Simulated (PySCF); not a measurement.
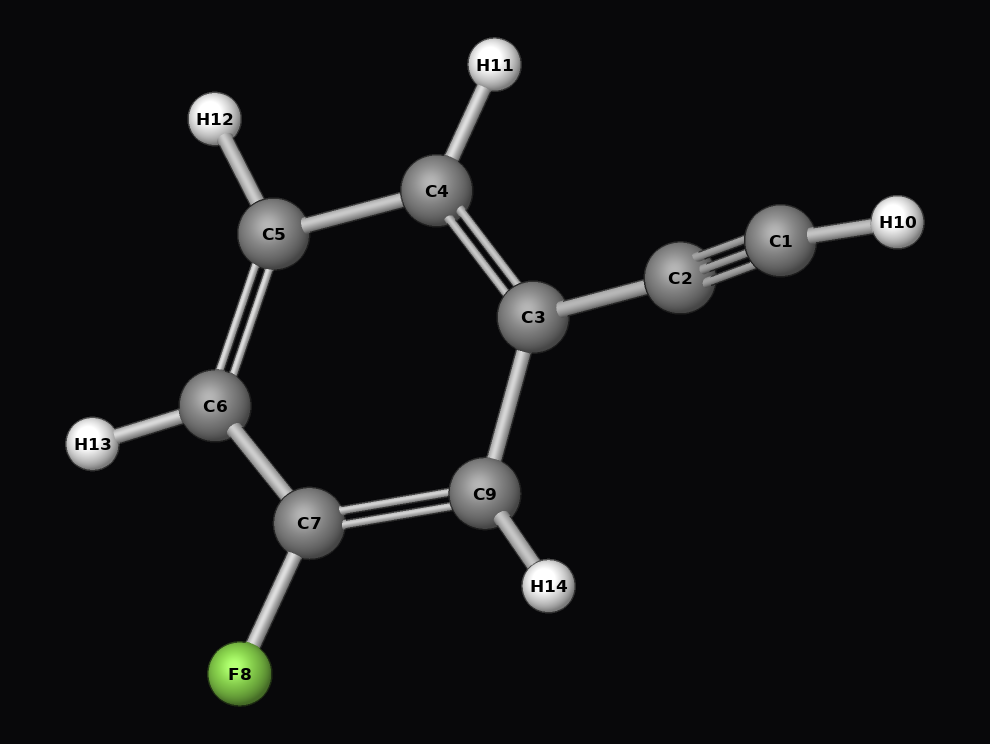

The questions are on isotropic NMR shieldings of the C atoms. Geometry: a frame of a GFN2-xTB molecular-dynamics simulation, not a minimum. Method: GIAO PBE0/pcSseg-1 NMR shielding, non-relativistic, gas phase (PySCF 2.14.0).

Give the isotropic NMR shieldings of the C atoms atom by atom.

```tsv
atom	σ (ppm)
C1	89.3
C2	92.2
C3	42.5
C4	41.2
C5	41.3
C6	73.4
C7	11.6
C9	46.5
```

The PBE0/pcSseg-1 NMR shielding run behind this (14 atoms in its input) took 55 s of wall time on one thread (processor not recorded).
